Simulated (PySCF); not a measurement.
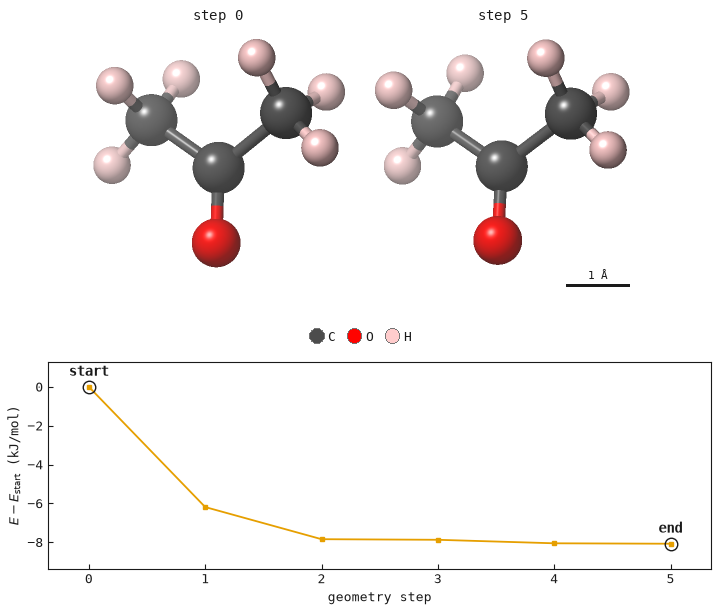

First and last geometry of a relaxation of C$_{3}$H$_{6}$O, with the history of the run. Style: ball-and-stick. Shown at a tilt.

The start comes from GFN2-xTB. Its atoms were then displaced at random by about 0.01 Å.

All numbers below come from PBE0-D3(BJ)/def2-TZVP geometry optimisation, gas phase (PySCF). 

**Read the history and describe the run.**

It converged. The atom that moves furthest after the best rigid fit is the O atom (0.13 Å). By element the largest moves are O 0.13 Å, H 0.13 Å, C 0.05 Å. Near-neighbour distances that change, for instance: C–C 1.542 → 1.507 Å, C–H 1.068 → 1.095 Å, C–H 1.111 → 1.093 Å, C–C 1.518 → 1.506 Å. Bond angles that change, for instance: H–C–H 110.2° → 107.1°, C–C–H 108.9° → 111.7°, C–C–O 124.2° → 121.9°. The energy falls by 8.08 kJ/mol in 5 geometry steps.

The PBE0-D3(BJ)/def2-TZVP geometry optimisation behind this (10 atoms in its input) took 49 s on one thread of Intel Xeon Platinum 8375C, with a peak memory of 0.69 GiB. The host was shared with other jobs, which can slow a run.
